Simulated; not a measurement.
## Electronic structure of BCl$_{2}$F in real space

The calculation's input:

```
crystal:
  periodic: [false, false, false]
  atoms:
    - { symbol: B, position_ang: [0.0, 0.0, 0.0] }
    - { symbol: Cl, position_ang: [0.0, 0.0, 1.86] }
    - { symbol: Cl, position_ang: [1.6108, 0.0, -0.93] }
    - { symbol: F, position_ang: [-1.1431, 0.0, -0.66] }
basis:
  gaussian: { orbitals: def2-SVP }
hamiltonian:
  xc: b3lyp
  dispersion: d4
relax:
  f_tol: 0.02
  max_steps: 40
output:
  orbitals: {}
```

Launched as:

```sh
dft run input.yaml --threads 1 --pin off --max-ram 2048MiB --backend cpu --events-out ev --progress --plain --runs-dir out
```

The fields are those of the run's last geometry, not of the input's.

Level of theory: RKS B3LYP-D4/def2-SVP.

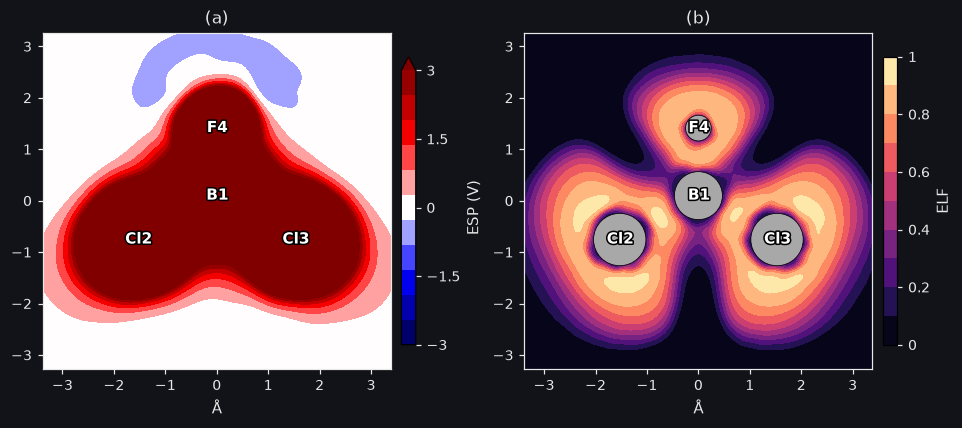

Figure 1. (a) electrostatic potential; (b) ELF on the molecular plane. Grey discs cover the atomic cores in the ELF map.

### What does the map show?

The section cuts through B, Cl and F sites.
B–F (1.31 Å): the ELF peaks at about 0.85 between the atoms, as expected for a shared but strongly polarised pair.
B–Cl (1.75 Å): the ELF peaks at about 0.90 between the atoms (a polar covalent bond).
The ELF also peaks beside Cl3, Cl2 and F4, away from the bonds: lone-pair regions.
In this plane, outside the dense part of the molecule, the potential is most negative (−0.5 V) near F4.

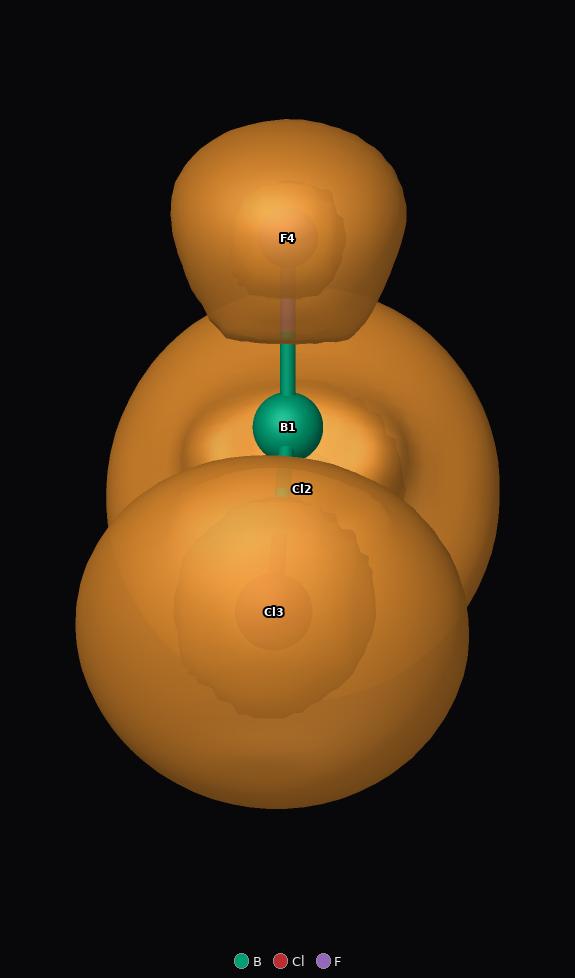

Figure 2. Isosurface of the electron localisation function at 0.75 (orange), seen at an oblique angle. Only the valence region is drawn (cores and ρ < 0.01 e/Å³ removed).

### Describe the localisation domains.

The surface consists of two regions on Cl in which the atom's valence shell and bonds are merged and one region on F in which the atom's valence shell and bonds are merged.

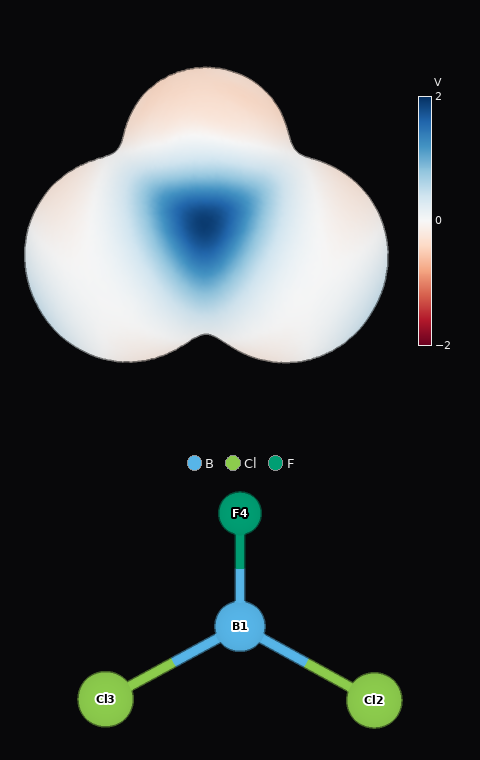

Figure 3. The electrostatic potential painted on the density surface at 0.002 e/bohr³, seen at a tilt; the colour scale runs from red (negative) to blue (positive). The bare structure is drawn below in the same view.

### Which sites attract a positive test charge, and which a negative one?

A positive charge is drawn to the negative regions and a negative charge to the positive ones. The most negative region (about −0.4 V) lies over F4, the most positive (about +1.8 V) over B1. Cl2 shows a σ-hole: about +0.5 V at the tip opposite its bond, against about −0.1 V on its flanks. Cl3 shows a σ-hole: about +0.5 V at the tip opposite its bond, against about −0.1 V on its flanks.

Cost: the B3LYP-D4/def2-SVP relaxation behind this (4 atoms in its input) took 11 s of wall time on one thread of Arm Neoverse V1, with a peak memory of 0.12 GiB. The host was shared with other jobs. The program was a development build.
